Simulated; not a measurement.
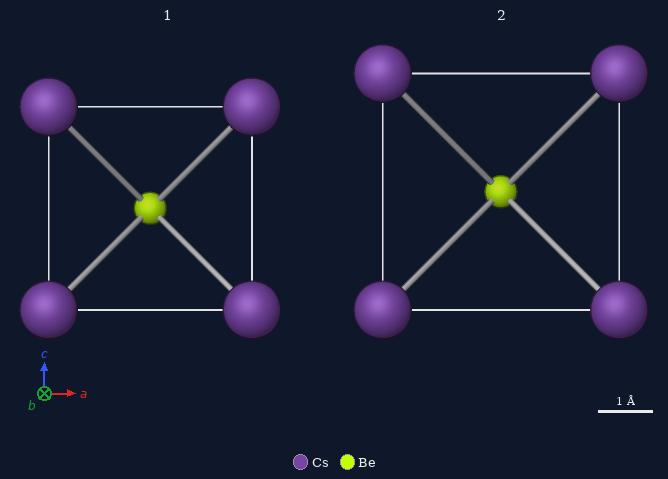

Two geometries of a crystal of CsBe (built on the caesium chloride_221 type) (coarse preliminary run), drawn at one scale. One is the start of a relaxation, the other its converged end. A ball-and-stick model of the cell of the calculation, seen along the b axis.

The calculation used DFT PBE, scalar-relativistic, plane waves, PAW. (plane-wave cutoff 420 eV; k-point mesh 4 × 4 × 4; occupations gaussian; smearing width 0.1 eV; no spin polarisation; cell and atoms relaxed; force threshold 0.04 eV/Å; at most 70 steps)

> Which one is relaxed?

Structure 2 is the relaxed one. Case: caesium chloride type (Pm-3m, No. 221). Over 4 accepted moves (5 points after the start) the energy falls by 261 meV per atom. All forces vanish by symmetry, so only the cell relaxes. Pressure: 5.71 GPa at the start and 0.15 GPa at the end. The SCF was repeated once at an unchanged geometry on a basis and grid sized afresh for the cell, which shifted the energy by 4.2 meV per atom at most. The atoms keep their places relative to the cell (all moves are under 0.005 Å). The drawn cell changes as follows: a = b = c 3.791 → 4.412 Å (+16.4 %); the volume changes by +57.6 %. Near-neighbour distances that change, for instance: Be–Cs 3.283 → 3.821 Å. The space group stays Pm-3m (No. 221).

Limits of the set-up: the k-point mesh is coarse for a cell with partly filled bands.

The PBE cell relaxation behind this (2 atoms in its input) took 3.5 s on one thread of Arm Neoverse V2, with a peak memory of 0.3 GiB. Launch command: `dft run input.yaml --threads 1 --pin off --max-ram 2560MiB --backend cpu --events-out ev --progress --plain --runs-dir out`. The host was shared, and the program was a development build.
